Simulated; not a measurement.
# Relaxation around Al on the B site in BN

Al on the B site in BN, a crystal with space group P6₃mc: neutral, in a supercell of 128 atoms. The atoms were relaxed with r²SCAN.

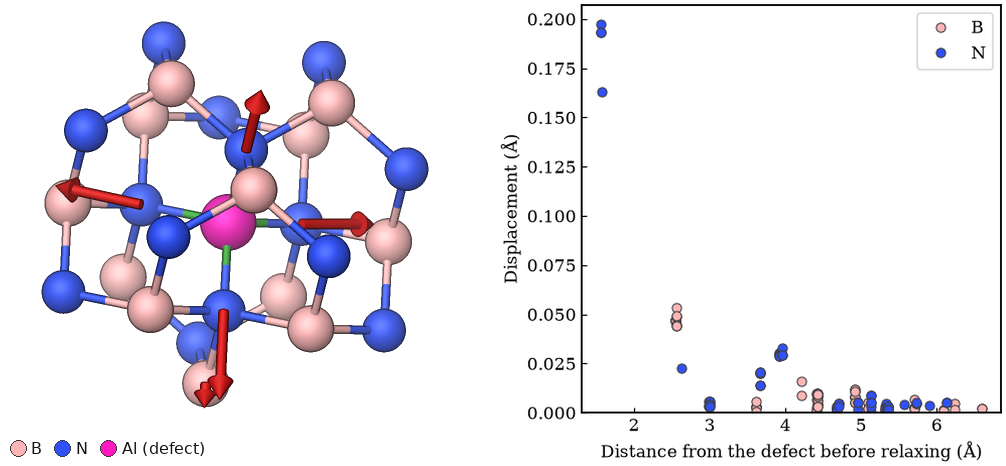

Left: the surroundings of the defect before relaxing, with arrows 8 times as long as the displacements. Right: how far each other atom moves.

The nearest neighbours of the Al atom are four N. Their distance from it grows from 1.56 to 1.75 Å on average. The largest displacement of another atom is 0.20 Å; beyond 4.9 Å, half the shortest distance between a defect and its periodic image, no atom moves by more than 0.02 Å.

The run (relaxation of atoms, r2SCAN, AlB63N64, 128 atoms, k-mesh 1×1×1, cutoff 500 eV) took 1.7 min on 8 threads of Arm Neoverse V1, shared host.
